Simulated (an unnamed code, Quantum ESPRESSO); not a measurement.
# honeycomb PN, layer by layer, part 2 of 7

What does each added layer of honeycomb PN bring in screening, and what does it do to the gap?

Quantum ESPRESSO 7.5; plane-wave DFT, PBE, GBRV ultrasoft pseudopotentials; geometry by the unnamed code with PAW datasets.

So far: Set-up; Geometry from the unnamed code, 1 layer.

## 3. SCF with pw.x, 1 layer: no field

The zero-field run is the reference. tefield and dipfield are on already, so that all runs share k-points and boundary.

Level of this step: plane-wave DFT, PBE, GBRV ultrasoft pseudopotentials (Quantum ESPRESSO 7.5).

n1.f0.in reads:

```
&control
  prefix = 'n1.f0'
  outdir = './out'
  pseudo_dir = './pseudo'
  calculation = 'scf'
  tprnfor = .true.
  tefield = .true.
  dipfield = .true.
/
&system
  ibrav = 0
  nat = 2
  ntyp = 2
  ecutwfc = 40
  ecutrho = 200
  occupations = 'smearing'
  smearing = 'fd'
  degauss = 0.004
  edir = 3
  emaxpos = 0.97
  eopreg = 0.04
  eamp = 0.0
  nbnd = 9
/
&electrons
  conv_thr = 1e-09
  mixing_beta = 0.4
  electron_maxstep = 120
  mixing_mode = 'plain'
/
ATOMIC_SPECIES
  N   14.0070  n_pbe_v1.2.uspp.F.UPF
  P   30.9738  p_pbe_v1.5.uspp.F.UPF
CELL_PARAMETERS angstrom
  2.72801635451678 -0.00000000000000 -0.00000000000000
  -1.36400817725839 2.36253146495095 -0.00000000000000
  -0.00000000000000 -0.00000000000000 17.86000000000000
ATOMIC_POSITIONS crystal
  N   0.666666666667 0.333333333333 0.475724596647
  P   0.333333333333 0.666666666667 0.524275403353
K_POINTS automatic
  12 12 1 0 0 0
```

Launch:

```sh
OMP_NUM_THREADS=1 mpirun -n 2 pw.x -nk 2 -in n1.f0.in > n1.f0.out
```

What it wrote:

```text
Program PWSCF v.7.5 starts
[citation notice left out]

     Parallel version (MPI & OpenMP), running on       2 processor cores
     Number of MPI processes:                 2
     Threads/MPI process:                     1

     MPI processes distributed on     1 nodes
[...]
Current dimensions of program PWSCF are:
     Max number of different atomic species (ntypx) = 10
     Max number of k-points (npk) =  40000
     Max angular momentum in pseudopotentials (lmaxx) =  4
     Presently no symmetry can be used with electric field

     K-points division:     npool     =       2
     Subspace diagonalization in iterative solution of the eigenvalue problem:
     a serial algorithm will be used

     G-vector sticks info
     --------------------
     sticks:   dense  smooth     PW     G-vecs:    dense   smooth      PW
     Sum         367     295    109                37153    26601    5637

     Using Slab Decomposition

     bravais-lattice index     =            0
     lattice parameter (alat)  =       5.1552  a.u.
     unit-cell volume          =     776.7882 (a.u.)^3
     number of atoms/cell      =            2
     number of atomic types    =            2
     number of electrons       =        10.00
     number of Kohn-Sham states=            9
     kinetic-energy cutoff     =      40.0000  Ry
     charge density cutoff     =     200.0000  Ry
     scf convergence threshold =      1.0E-09
     mixing beta               =       0.4000
     number of iterations used =            8  plain     mixing
     Exchange-correlation=  SLA  PW   PBX  PBC
                           (   1   4   3   4   0   0   0)

     celldm(1)=   5.155204  celldm(2)=   0.000000  celldm(3)=   0.000000
     celldm(4)=   0.000000  celldm(5)=   0.000000  celldm(6)=   0.000000

     crystal axes: (cart. coord. in units of alat)
               a(1) = (   1.000000  -0.000000  -0.000000 )
               a(2) = (  -0.500000   0.866025  -0.000000 )
               a(3) = (  -0.000000  -0.000000   6.546882 )

     reciprocal axes: (cart. coord. in units 2 pi/alat)
               b(1) = (  1.000000  0.577350  0.000000 )
               b(2) = (  0.000000  1.154701  0.000000 )
               b(3) = (  0.000000  0.000000  0.152744 )

     PseudoPot. # 1 for N  read from file:
     ./pseudo/n_pbe_v1.2.uspp.F.UPF
     Pseudo is Ultrasoft + core correction, Zval =  5.0
     Generated by new atomic code, or converted to UPF format
     Using radial grid of  729 points,  4 beta functions with:
                l(1) =   0
                l(2) =   0
                l(3) =   1
                l(4) =   1
     Q(r) pseudized with  8 coefficients,  rinner =    0.900   0.900   0.900

     PseudoPot. # 2 for P  read from file:
     ./pseudo/p_pbe_v1.5.uspp.F.UPF
     Pseudo is Ultrasoft + core correction, Zval =  5.0
     Generated by new atomic code, or converted to UPF format
     Using radial grid of  903 points,  6 beta functions with:
                l(1) =   0
                l(2) =   0
                l(3) =   1
                l(4) =   1
                l(5) =   2
                l(6) =   2
     Q(r) pseudized with  8 coefficients,  rinner =    1.300   1.300   1.300
                                                       1.300   1.300

     atomic species   valence    mass     pseudopotential
     N                 5.00    14.00700     N ( 1.00)
     P                 5.00    30.97380     P ( 1.00)

     No symmetry found

   Cartesian axes

     site n.     atom                  positions (alat units)
         1        N      tau(   1) = (   0.5000000   0.2886751   3.1145126  )
         2        P      tau(   2) = (  -0.0000000   0.5773503   3.4323690  )

     number of k points=    74  Fermi-Dirac smearing, width (Ry)=  0.0040
                       cart. coord. in units 2pi/alat
        k(    1) = (   0.0000000   0.0000000   0.0000000), wk =   0.0138889
        k(    2) = (   0.0000000   0.0962250   0.0000000), wk =   0.0277778
        k(    3) = (   0.0000000   0.1924501   0.0000000), wk =   0.0277778
        k(    4) = (   0.0000000   0.2886751   0.0000000), wk =   0.0277778
        k(    5) = (   0.0000000   0.3849002   0.0000000), wk =   0.0277778
        k(    6) = (   0.0000000   0.4811252   0.0000000), wk =   0.0277778
        k(    7) = (   0.0000000  -0.5773503   0.0000000), wk =   0.0138889
        k(    8) = (   0.0833333   0.0481125   0.0000000), wk =   0.0277778
        k(    9) = (   0.0833333   0.1443376   0.0000000), wk =   0.0277778
        k(   10) = (   0.0833333   0.2405626   0.0000000), wk =   0.0277778
[...]
k(   74) = (  -0.5000000  -0.8660254   0.0000000), wk =   0.0138889

     Dense  grid:    37153 G-vectors     FFT dimensions: (  24,  24, 160)

     Smooth grid:    26601 G-vectors     FFT dimensions: (  24,  24, 135)

     Initial potential from superposition of free atoms

     starting charge       9.9998, renormalised to      10.0000

     negative rho (up, down):  6.424E-05 0.000E+00

     Adding external electric field

     Computed dipole along edir(3) :
        Dipole                0.0001 Ry au,          0.0003 Debye
        Dipole field          0.0000 Ry au,

        Potential amp.       -0.0001 Ry
        Total length         32.4005 bohr

     Starting wfcs are    8 randomized atomic wfcs +    1 random wfcs

     Self-consistent Calculation

     iteration #  1     ecut=    40.00 Ry     beta= 0.40
     Davidson diagonalization with overlap
     ethr =  1.00E-02,  avg # of iterations =  5.6

     negative rho (up, down):  8.826E-05 0.000E+00

     Adding external electric field

     Computed dipole along edir(3) :
        Dipole                0.3666 Ry au,          0.9318 Debye
        Dipole field          0.0059 Ry au,

        Potential amp.       -0.3843 Ry
        Total length         32.4005 bohr

     total energy              =     -35.47341354 Ry
     estimated scf accuracy    <       0.44577245 Ry

     iteration #  2     ecut=    40.00 Ry     beta= 0.40
[...]
negative rho (up, down):  1.298E-04 0.000E+00

[...]
Dipole               -0.0140 Ry au,         -0.0356 Debye
[...]
total energy              =     -35.52916616 Ry
     estimated scf accuracy    <       0.49273507 Ry

     iteration #  3     ecut=    40.00 Ry     beta= 0.40
[...]
negative rho (up, down):  1.584E-04 0.000E+00

[...]
Dipole                0.0348 Ry au,          0.0884 Debye
[...]
total energy              =     -35.61369215 Ry
     estimated scf accuracy    <       0.01714972 Ry

     iteration #  4     ecut=    40.00 Ry     beta= 0.40
[...]
negative rho (up, down):  1.868E-04 0.000E+00

[...]
Dipole                0.0600 Ry au,          0.1526 Debye
[...]
total energy              =     -35.61472594 Ry
     estimated scf accuracy    <       0.00250770 Ry

     iteration #  5     ecut=    40.00 Ry     beta= 0.40
[...]
negative rho (up, down):  1.994E-04 0.000E+00

[...]
Dipole                0.0506 Ry au,          0.1286 Debye
[...]
total energy              =     -35.61496646 Ry
     estimated scf accuracy    <       0.00034568 Ry

     iteration #  6     ecut=    40.00 Ry     beta= 0.40
[...]
negative rho (up, down):  2.073E-04 0.000E+00

[...]
Dipole                0.0500 Ry au,          0.1271 Debye
[...]
total energy              =     -35.61504995 Ry
     estimated scf accuracy    <       0.00001102 Ry

     iteration #  7     ecut=    40.00 Ry     beta= 0.40
[...]
negative rho (up, down):  2.114E-04 0.000E+00

[...]
Dipole                0.0510 Ry au,          0.1296 Debye
[...]
total energy              =     -35.61509373 Ry
     estimated scf accuracy    <       0.00000653 Ry

     iteration #  8     ecut=    40.00 Ry     beta= 0.40
[...]
negative rho (up, down):  2.140E-04 0.000E+00

[...]
Dipole                0.0511 Ry au,          0.1298 Debye
[...]
total energy              =     -35.61509458 Ry
     estimated scf accuracy    <       0.00000015 Ry

     iteration #  9     ecut=    40.00 Ry     beta= 0.40
[...]
negative rho (up, down):  2.155E-04 0.000E+00

[...]
Dipole                0.0511 Ry au,          0.1300 Debye
[...]
total energy              =     -35.61509498 Ry
     estimated scf accuracy    <          6.3E-09 Ry

     iteration # 10     ecut=    40.00 Ry     beta= 0.40
[...]
negative rho (up, down):  2.165E-04 0.000E+00

[...]
Dipole                0.0511 Ry au,          0.1300 Debye
[...]
total energy              =     -35.61509498 Ry
     estimated scf accuracy    <          1.6E-09 Ry

     iteration # 11     ecut=    40.00 Ry     beta= 0.40
[...]
negative rho (up, down):  2.179E-04 0.000E+00

[...]
Dipole                0.0511 Ry au,          0.1299 Debye
[...]
End of self-consistent calculation

          k = 0.0000 0.0000 0.0000 (  3319 PWs)   bands (ev):

   -23.5702 -11.8407  -6.3659  -6.3659  -4.7499   0.6945   2.2741   2.7715
     2.7715

          k = 0.0000 0.0962 0.0000 (  3299 PWs)   bands (ev):

   -23.4281 -11.7163  -7.1553  -6.5528  -4.5907   1.1179   2.2450   2.5894
     3.0128

          k = 0.0000 0.1925 0.0000 (  3289 PWs)   bands (ev):

   -23.0085 -11.4042  -8.7778  -7.0119  -4.3217   0.8266   2.2903   3.2808
     3.5252

          k = 0.0000 0.2887 0.0000 (  3313 PWs)   bands (ev):

   -22.3351 -11.6054  -9.8753  -7.5498  -4.0822  -0.3795   2.7380   3.8996
     4.0196

          k = 0.0000 0.3849 0.0000 (  3337 PWs)   bands (ev):

   -21.4688 -13.1715  -9.3083  -8.0156  -4.1156  -1.4619   2.4651   3.9844
     4.9906

          k = 0.0000 0.4811 0.0000 (  3343 PWs)   bands (ev):

   -20.5802 -14.6697  -8.3469  -8.3227  -4.7092  -2.0415   2.1695   3.9316
     5.9225

[...]
the Fermi energy is    -3.0372 ev

!    total energy              =     -35.61509499 Ry
     estimated scf accuracy    <          1.4E-10 Ry
     smearing contrib. (-TS)   =      -0.00000000 Ry
     internal energy E=F+TS    =     -35.61509499 Ry

     The total energy is F=E-TS. E is the sum of the following terms:
     one-electron contribution =    -229.55917660 Ry
     hartree contribution      =     116.31013787 Ry
     xc contribution           =     -11.32845774 Ry
     ewald contribution        =      88.96235923 Ry
     electric field correction =       0.00004226 Ry

     convergence has been achieved in  11 iterations

     negative rho (up, down):  2.179E-04 0.000E+00

     Forces acting on atoms (cartesian axes, Ry/au):

     atom    1 type  1   force =     0.00000001   -0.00000001    0.00062252
     atom    2 type  2   force =    -0.00000001    0.00000001   -0.00062252

     Total force =     0.000880     Total SCF correction =     0.000043

[...]
=------------------------------------------------------------------------------=
   JOB DONE.
=------------------------------------------------------------------------------=
[key lines of the parts left out:]
Dipole field          0.0008 Ry au,
```

Read from the output:

* free energy: -484.5681 eV
* Fermi energy: -3.037 eV
* dipole along the normal: 0.02704 e·Å
* valence top, on the run's zero: -3.987 eV
* conduction bottom, on the run's zero: -2.176 eV
* gap by band count: 1.811 eV

The run needed 11 iterations to bring the estimated error under 1e-09 Ry; the largest force on any atom, held or free, is 0.02 eV/Å.

## 4. Potential by pp.x, 1 layer

plot_num = 11 writes the bare and Hartree potential. It leaves out exchange and correlation, which fade slowly, so it flattens close to the surface.

n1.f0.pot.in reads:

```
&inputpp
  prefix = 'n1.f0'
  outdir = './out'
  filplot = 'n1.f0.pot.dat'
  plot_num = 11
/
```

Launch:

```sh
OMP_NUM_THREADS=1 mpirun -n 2 pp.x -in n1.f0.pot.in > n1.f0.pot.out
```

What it wrote:

```text
[banner, memory and clock lines left out]
Program POST-PROC v.7.5 starts

          URL

     ./out/n1.f0.save/

     IMPORTANT: XC functional enforced from input :
     Exchange-correlation= PBE
                           (   1   4   3   4   0   0   0)
     Any further DFT definition will be discarded
     Please, verify this is what you really want

     negative rho (up, down):  2.179E-04 0.000E+00

     Adding external electric field

     Computed dipole along edir(3) :
        Dipole                0.0511 Ry au,          0.1299 Debye
        Dipole field          0.0008 Ry au,

        Potential amp.       -0.0536 Ry
        Total length         32.4005 bohr

     Calling punch_plot, plot_num =  11

     Adding external electric field

     Computed dipole along edir(3) :
        Dipole                0.0511 Ry au,          0.1299 Debye
        Dipole field          0.0008 Ry au,

        Potential amp.       -0.0536 Ry
        Total length         32.4005 bohr

     Writing data to file  n1.f0.pot.dat
     Message from routine chdens:
     namelist plot not found or invalid, exiting
```

Numbers from this step:

```
slope of the potential above                                          : 3.34e-5 eV/Å
upper vacuum line continued to the top atoms, over the valence top    : 6.651 eV
slope of the potential below                                          : 3.63e-6 eV/Å
lower vacuum line continued to the bottom atoms, over the valence top : 7.411 eV
vacuum level at the upper face over the valence top of the mesh       : 6.651 eV
vacuum level at the lower face over the valence top of the mesh       : 7.411 eV
```

Electrostatic potential energy of an electron, with the sawtooth; zero at the highest filled level of the SCF mesh. Table of potential energy, planar mean by z:

```csv
z (Å),"potential energy, planar mean (eV)"
0,7.22
1,7.41
2,7.41
3,7.41
4,7.41
5,7.41
6,7.40
7,7.19
8,0.587
9,-18.2
10,-4.47
11,6.02
12,6.62
13,6.65
14,6.65
15,6.65
16,6.65
17,6.65
```

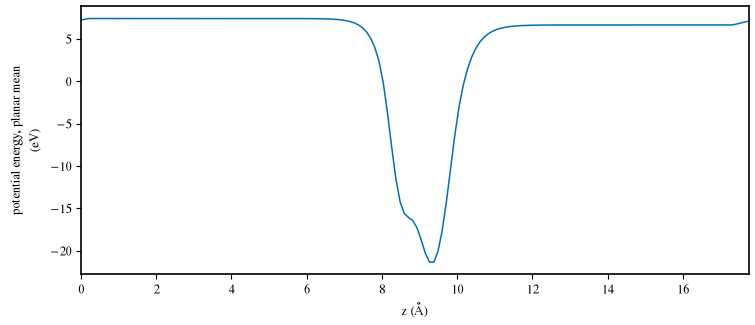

Potential energy, planar mean against z.

## 5. Self-consistent run, 1 layer: field 0.1 V/Å

eamp is the field in Hartree atomic units (1 a.u. = 51.42 V/Å). With dipfield on, it is the field in the vacuum beside an isolated sheet. The run starts from the density of the one before.

n1.f1.in is the input of step 3 with these lines changed:

```diff
@@ -1,3 +1,3 @@
 &control
-  prefix = 'n1.f0'
+  prefix = 'n1.f1'
   outdir = './out'
@@ -21,3 +21,3 @@
   eopreg = 0.04
-  eamp = 0.0
+  eamp = 0.00194469
   nbnd = 9
@@ -29,2 +29,3 @@
   mixing_mode = 'plain'
+  startingpot = 'file'
 /
```

Launch:

```sh
cp -r out/n1.f0.save out/n1.f1.save
OMP_NUM_THREADS=1 mpirun -n 2 pw.x -nk 2 -in n1.f1.in > n1.f1.out
```

What it wrote:

```text
[banner, memory and clock lines left out]
Program PWSCF v.7.5 starts
[...]
number of electrons       =        10.00
     number of Kohn-Sham states=            9
     kinetic-energy cutoff     =      40.0000  Ry
     charge density cutoff     =     200.0000  Ry
[...]
number of k points=    74  Fermi-Dirac smearing, width (Ry)=  0.0040
[...]
Dense  grid:    37153 G-vectors     FFT dimensions: (  24,  24, 160)
[...]
The initial density is read from file :
[...]
negative rho (up, down):  2.179E-04 0.000E+00
[...]
Starting wfcs are    8 randomized atomic wfcs +    1 random wfcs
[...]
negative rho (up, down):  2.177E-04 0.000E+00
[...]
estimated scf accuracy    <       0.00069455 Ry
[...]
negative rho (up, down):  2.173E-04 0.000E+00
[...]
estimated scf accuracy    <       0.00098628 Ry
[...]
negative rho (up, down):  2.177E-04 0.000E+00
[...]
estimated scf accuracy    <       0.00000206 Ry
[...]
negative rho (up, down):  2.179E-04 0.000E+00
[...]
estimated scf accuracy    <       0.00000113 Ry
[...]
negative rho (up, down):  2.180E-04 0.000E+00
[...]
estimated scf accuracy    <       0.00000003 Ry
[...]
negative rho (up, down):  2.181E-04 0.000E+00
[...]
Computed dipole along edir(3) :
        Dipole                0.0710 Ry au,          0.1804 Debye
        Dipole field          0.0011 Ry au,
        E field amplitude [Ha a.u.]:  1.9447E-03
        Potential amp.        0.0516 Ry
        Total length         32.4005 bohr
[...]
the Fermi energy is    -2.9995 ev
!    total energy              =     -35.61533249 Ry
     estimated scf accuracy    <          9.3E-10 Ry
     smearing contrib. (-TS)   =      -0.00000000 Ry
     internal energy E=F+TS    =     -35.61533249 Ry
[...]
one-electron contribution =    -229.57384710 Ry
     hartree contribution      =     116.32542708 Ry
     xc contribution           =     -11.32907717 Ry
     ewald contribution        =      88.96235923 Ry
     electric field correction =      -0.00019453 Ry
     convergence has been achieved in   6 iterations
     negative rho (up, down):  2.181E-04 0.000E+00
[...]
Total force =     0.000525     Total SCF correction =     0.000053
[...]
```

Numbers from this step:

| Property | Result |
| --- | --- |
| free energy | -484.5713 eV |
| Fermi energy | -2.999 eV |
| dipole along the normal | 0.03756 e·Å |
| valence top, on the run's zero | -3.949 eV |
| conduction bottom, on the run's zero | -2.138 eV |
| gap by band count | 1.810 eV |

## 6. Electrostatic potential, 1 layer

n1.f1.pot.in reads:

```
&inputpp
  prefix = 'n1.f1'
  outdir = './out'
  filplot = 'n1.f1.pot.dat'
  plot_num = 11
/
```

Launch:

```sh
OMP_NUM_THREADS=1 mpirun -n 2 pp.x -in n1.f1.pot.in > n1.f1.pot.out
```

Numbers from this step:

```
slope of the potential above                                          : 0.1000 eV/Å
upper vacuum line continued to the top atoms, over the valence top    : 6.519 eV
slope of the potential below                                          : 0.1000 eV/Å
lower vacuum line continued to the bottom atoms, over the valence top : 7.487 eV
```

The slope in the vacuum is 0.100 eV/Å for an applied 0.10 V/Å, as it should be.

(Continued in part 3 of 7.)

[Logs are printed without paths, hosts, clocks, repeated set-up lines and the standing remarks that a program may print on its own settings, such as how far it seeks lower states.]

[Hosts, paths, dates, database ids (printed as entryN), source tags and the programs' standing remarks are cut or masked in the printed files.]

[Maps of the electrostatic potential energy from the unnamed code leave out the sawtooth potential of an applied field or a dipole correction, so their vacuum need not be flat; planar profiles and work functions include it.]
